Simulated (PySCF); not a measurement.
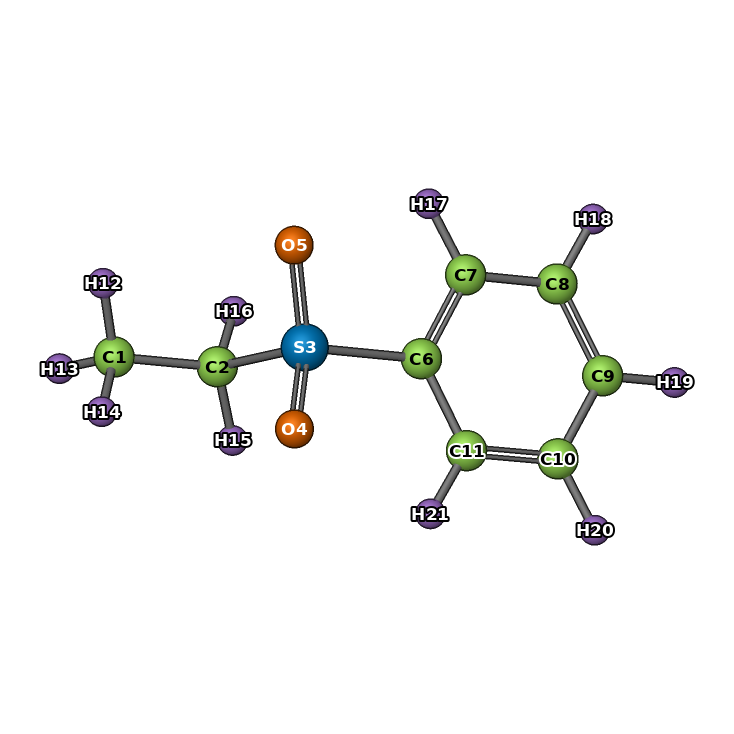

The questions are on isotropic NMR shieldings of the H atoms. The computed structure is the end point of a PBE0-D3(BJ)/def2-SVP optimisation. No frequency run is at hand to confirm it as a minimum. Level of theory: GIAO PBE0/pcSseg-1 NMR shielding, non-relativistic, IEF-PCM methanol (PySCF 2.14.0).

> Which H atom is the most shielded (lowest chemical shift)?

H13 (29.73 ppm).

> Which H atom is the least shielded (highest chemical shift)?

H17, H21 (23.09 to 23.10 ppm).

> How wide is the range of H shifts?

6.63 ppm.

List the isotropic NMR shieldings of the H atoms.

```tsv
atom	σ (ppm)
H12	29.60
H13	29.73
H14	29.62
H15	28.40
H16	28.41
H17	23.10
H18	23.28
H19	23.19
H20	23.28
H21	23.09
```

Timing: the PBE0/pcSseg-1 NMR shielding run behind this (21 atoms in its input) took 79 s on one thread (processor not recorded).
